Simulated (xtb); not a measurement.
Energy and gradient calculation, with input and output: C$_{3}$H$_{8}$AlCl

C$_{3}$H$_{8}$AlCl, computed with GFN2-xTB (xtb 6.7.1).

The geometry comes from this level: PBE0-D4/def2-TZVP.

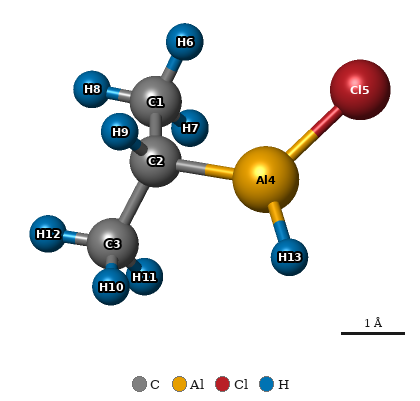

*The structure (ball-and-stick view, seen at a tilt; atoms are numbered from 1 in the order of the input). Sticks mark near contacts.*

Key numbers:

| quantity | value |
| --- | --- |
| outcome | converged |
| electrons treated | 30 |
| total energy | −16.170861 hartree |
| dispersion energy | −0.007583 hartree |
| basis functions | 40 |
| largest force | 1.959 eV/Å |
| HOMO | −10.23 eV |
| LUMO | −6.28 eV |
| dipole moment | 2.02 D |
| hardware | 1 thread of Intel Xeon @ 2.90GHz (Ice Lake), 16 GiB of memory available, shared host |
| peak memory | 0.069 GiB |

The input (coord):
```
$coord
     -2.516170334939     -1.047475190880      0.443518721450  c
      0.072754455798      0.192185146874      0.733213736355  c
      2.217593607248     -1.726831732683      0.463171873146  c
      0.602822633756      3.132221051567     -1.452632472000  al
     -2.556988419231      5.096780330728     -2.870871928531  cl
     -4.060265551371      0.300277481203      0.687671336751  h
     -2.741425688995     -1.896718111287     -1.428632950217  h
     -2.775062814013     -2.563791433280      1.830955642150  h
      0.184248297151      0.982657584805      2.657521849061  h
      4.082186374417     -0.870407853003      0.712615721596  h
      2.199641209064     -2.625774450168     -1.400287058348  h
      2.041471132433     -3.244470783370      1.861380232756  h
      3.287934484236      4.205774462967     -2.209467784912  h
$end
```

File input.inp:
```
$chrg 0
$spin 0
$end
```

Launch command:
```bash
xtb --input input.inp --grad -P 1 -- coord | tee run.log
```

The program's output:
```
* xtb version 6.7.1
   ID    Z sym.   atoms
    1    6 c      1-3
    2   13 al     4
    3   17 cl     5
    4    1 h      6-13

           -------------------------------------------------
          |                Calculation Setup                |
           -------------------------------------------------

          program call               : xtb --input input.inp --grad -P 1 -- coord
          coordinate file            : coord
          omp threads                :                     1

           -------------------------------------------------
          |                 G F N 2 - x T B                 |
           -------------------------------------------------

      * Hamiltonian:
        H0-scaling (s, p, d)           1.850000    2.230000    2.230000
        zeta-weighting                 0.500000
      * Dispersion:
        s8                             2.700000
        a1                             0.520000
        a2                             5.000000
        s9                             5.000000
      * Repulsion:
        kExp                           1.500000    1.000000
        rExp                           1.000000
      * Coulomb:
        alpha                          2.000000
        third order                    shell-resolved
        anisotropic                    true
        a3                             3.000000
        a5                             4.000000
        cn-shift                       1.200000
        cn-exp                         4.000000
        max-rad                        5.000000

          ...................................................
          :                      SETUP                      :
          :.................................................:
          :  # basis functions                  40          :
          :  # atomic orbitals                  38          :
          :  # shells                           20          :
          :  # electrons                        30          :
          :  max. iterations                   250          :
          :  Hamiltonian                  GFN2-xTB          :
          :  restarted?                      false          :
          :  GBSA solvation                  false          :
          :  PC potential                    false          :
          :  electronic temp.          300.0000000     K    :
          :  accuracy                    1.0000000          :
          :  -> integral cutoff          0.2500000E+02      :
          :  -> integral neglect         0.1000000E-07      :
          :  -> SCF convergence          0.1000000E-05 Eh   :
          :  -> wf. convergence          0.1000000E-03 e    :
          :  Broyden damping             0.4000000          :
          :  net charge                          0          :
          :  unpaired electrons                  0          :
          ...................................................

 iter      E             dE          RMSdq      gap      omega  full diag
   1    -16.2612364 -0.162612E+02  0.125E+01    3.90       0.0  T
   2    -16.3217968 -0.605604E-01  0.857E+00    3.91       1.0  T
   3    -16.3102540  0.115428E-01  0.343E+00    3.61       1.0  T
   4    -16.3323570 -0.221030E-01  0.108E+00    3.98       1.0  T
   5    -16.3349267 -0.256973E-02  0.568E-01    3.93       1.0  T
   6    -16.3349816 -0.548602E-04  0.209E-01    3.95       1.0  T
   7    -16.3350451 -0.635180E-04  0.756E-02    3.94       1.0  T
   8    -16.3350464 -0.127558E-05  0.299E-02    3.95       1.0  T
   9    -16.3350467 -0.306999E-06  0.224E-02    3.94       1.2  T
  10    -16.3350478 -0.113333E-05  0.984E-03    3.95       2.8  T
  11    -16.3350481 -0.237151E-06  0.485E-03    3.94       5.7  T
  12    -16.3350482 -0.792593E-07  0.293E-03    3.94       9.5  T
  13    -16.3350482 -0.133575E-07  0.185E-03    3.95      15.0  T
  14    -16.3350482 -0.149054E-07  0.718E-04    3.94      38.6  T
  15    -16.3350482 -0.261485E-08  0.251E-04    3.95     110.5  T

   *** convergence criteria satisfied after 15 iterations ***

         #    Occupation            Energy/Eh            Energy/eV
      -------------------------------------------------------------
         1        2.0000           -1.0409919             -28.3268
       ...           ...                  ...                  ...
         9        2.0000           -0.4663283             -12.6894
        10        2.0000           -0.4436979             -12.0736
        11        2.0000           -0.4390595             -11.9474
        12        2.0000           -0.4357924             -11.8585
        13        2.0000           -0.4333548             -11.7922
        14        2.0000           -0.4239941             -11.5375
        15        2.0000           -0.3758787             -10.2282 (HOMO)
        16                         -0.2308971              -6.2830 (LUMO)
        17                         -0.1947778              -5.3002
        18                         -0.1396081              -3.7989
        19                         -0.1056490              -2.8749
        20                         -0.0818649              -2.2277
       ...                                ...                  ...
        38                          1.1056690              30.0868
      -------------------------------------------------------------
                  HL-Gap            0.1449816 Eh            3.9451 eV
             Fermi-level           -0.3033879 Eh           -8.2556 eV

 SCC (total)                   0 d,  0 h,  0 min,  0.010 sec
 SCC setup                      ...        0 min,  0.000 sec (  0.856%)
 Dispersion                     ...        0 min,  0.000 sec (  0.422%)
 classical contributions        ...        0 min,  0.000 sec (  0.195%)
 integral evaluation            ...        0 min,  0.001 sec ( 11.463%)
 iterations                     ...        0 min,  0.005 sec ( 54.317%)
 molecular gradient             ...        0 min,  0.003 sec ( 31.382%)
 printout                       ...        0 min,  0.000 sec (  1.253%)

         :::::::::::::::::::::::::::::::::::::::::::::::::::::
         ::                     SUMMARY                     ::
         :::::::::::::::::::::::::::::::::::::::::::::::::::::
         :: total energy             -16.170860606282 Eh    ::
         :: gradient norm              0.048906497088 Eh/a0 ::
         :: HOMO-LUMO gap              3.945149936234 eV    ::
         ::.................................................::
         :: SCC energy               -16.335029769310 Eh    ::
         :: -> isotropic ES            0.031596514013 Eh    ::
         :: -> anisotropic ES          0.005032144423 Eh    ::
         :: -> anisotropic XC         -0.000072304525 Eh    ::
         :: -> dispersion             -0.007582584039 Eh    ::
         :: repulsion energy           0.164169163028 Eh    ::
         :: add. restraining           0.000000000000 Eh    ::
         :: total charge               0.000000000000 e     ::
         :::::::::::::::::::::::::::::::::::::::::::::::::::::

           -------------------------------------------------
          |                Property Printout                |
           -------------------------------------------------

    * Orbital Energies and Occupations

         #    Occupation            Energy/Eh            Energy/eV
      -------------------------------------------------------------
         1        2.0000           -1.0409919             -28.3268
       ...           ...                  ...                  ...
         3        2.0000           -0.5909372             -16.0802
         4        2.0000           -0.5560117             -15.1298
         5        2.0000           -0.5141014             -13.9894
         6        2.0000           -0.5047314             -13.7344
         7        2.0000           -0.4824004             -13.1268
         8        2.0000           -0.4763971             -12.9634
         9        2.0000           -0.4663283             -12.6894
        10        2.0000           -0.4436979             -12.0736
        11        2.0000           -0.4390595             -11.9474
        12        2.0000           -0.4357924             -11.8585
        13        2.0000           -0.4333548             -11.7922
        14        2.0000           -0.4239941             -11.5375
        15        2.0000           -0.3758787             -10.2282 (HOMO)
        16                         -0.2308971              -6.2830 (LUMO)
        17                         -0.1947778              -5.3002
        18                         -0.1396081              -3.7989
        19                         -0.1056490              -2.8749
        20                         -0.0818649              -2.2277
        21                         -0.0331418              -0.9018
        22                          0.0310499               0.8449
        23                          0.0337569               0.9186
        24                          0.0353541               0.9620
        25                          0.0491750               1.3381
        26                          0.0575966               1.5673
       ...                                ...                  ...
        38                          1.1056690              30.0868
      -------------------------------------------------------------
                  HL-Gap            0.1449816 Eh            3.9451 eV
             Fermi-level           -0.3033879 Eh           -8.2556 eV

     #   Z          covCN         q      C6AA      α(0)
     1   6 c        3.779    -0.100    22.425     6.747
     2   6 c        3.713    -0.108    22.701     6.808
     3   6 c        3.792    -0.098    22.387     6.738
     4  13 al       2.554     0.365    94.763    19.938
     5  17 cl       0.767    -0.212   105.660    15.724
     6   1 h        0.924     0.054     2.265     2.354
     7   1 h        0.924     0.040     2.454     2.450
     8   1 h        0.924     0.038     2.476     2.461
     9   1 h        0.924     0.044     2.396     2.421
    10   1 h        0.924     0.041     2.439     2.442
    11   1 h        0.924     0.032     2.554     2.499
    12   1 h        0.924     0.037     2.490     2.467
    13   1 h        0.872    -0.133     6.911     4.116

 Mol. C6AA /au·bohr⁶  :       2241.013759
 Mol. C8AA /au·bohr⁸  :      79305.927519
 Mol. α(0) /au        :         77.164878

Wiberg/Mayer (AO) data.
largest (>0.10) Wiberg bond orders for each atom

 ---------------------------------------------------------------------------
     #   Z sym  total        # sym  WBO       # sym  WBO       # sym  WBO
 ---------------------------------------------------------------------------
     1   6 c    3.997 --     2 c    0.981     8 h    0.980     7 h    0.976
                             6 h    0.965
     2   6 c    3.943 --     3 c    0.985     1 c    0.981     4 al   0.965
                             9 h    0.905
     3   6 c    3.997 --     2 c    0.985    12 h    0.980    11 h    0.979
                            10 h    0.972
     4  13 al   3.419 --     5 cl   1.291     2 c    0.965    13 h    0.880
     5  17 cl   1.381 --     4 al   1.291
     6   1 h    0.997 --     1 c    0.965
     7   1 h    0.998 --     1 c    0.976
     8   1 h    0.999 --     1 c    0.980
     9   1 h    0.998 --     2 c    0.905
    10   1 h    0.998 --     3 c    0.972
    11   1 h    0.999 --     3 c    0.979
    12   1 h    0.997 --     3 c    0.980
    13   1 h    0.982 --     4 al   0.880
 ---------------------------------------------------------------------------

Topologies differ in total number of bonds
Writing topology from bond orders to xtbtopo.mol

molecular dipole:
                 x           y           z       tot (Debye)
 q only:        0.235      -0.597       0.424
   full:        0.198      -0.617       0.461       2.021
molecular quadrupole (traceless):
                xx          xy          yy          xz          yz          zz
 q only:        0.958       2.350      -2.456      -1.370       4.070       1.498
  q+dip:        0.792       2.082      -2.359      -1.142       2.901       1.567
   full:       -1.509       1.342      -2.025      -0.672       5.775       3.534

           -------------------------------------------------
          | TOTAL ENERGY              -16.170860606282 Eh   |
          | GRADIENT NORM               0.048906497088 Eh/α |
          | HOMO-LUMO GAP               3.945149936234 eV   |
           -------------------------------------------------

------------------------------------------------------------------------
------------------------------------------------------------------------
 total:
 *  cpu-time:     0 d,  0 h,  0 min,  0.020 sec
 * ratio c/w:     1.000 speedup
 SCF:
 *  cpu-time:     0 d,  0 h,  0 min,  0.010 sec
 * ratio c/w:     1.000 speedup
```

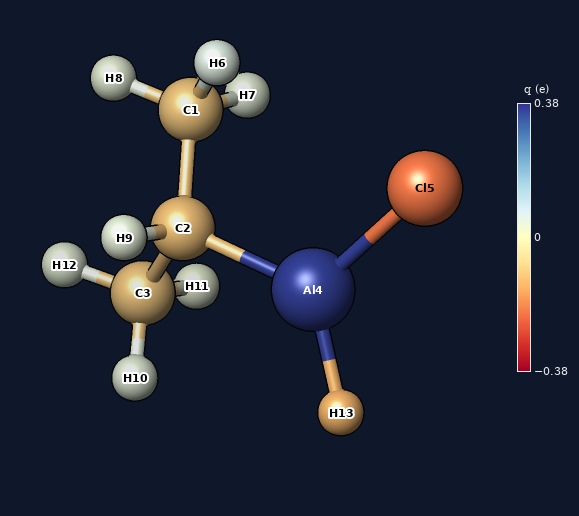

*Mulliken charges, as the colour of each atom (ball-and-stick view, seen at a tilt; atoms are numbered from 1 in the order of the input).*

By element: C −0.11 to −0.10, Al +0.36, Cl −0.21 and H −0.13 to +0.05 e.
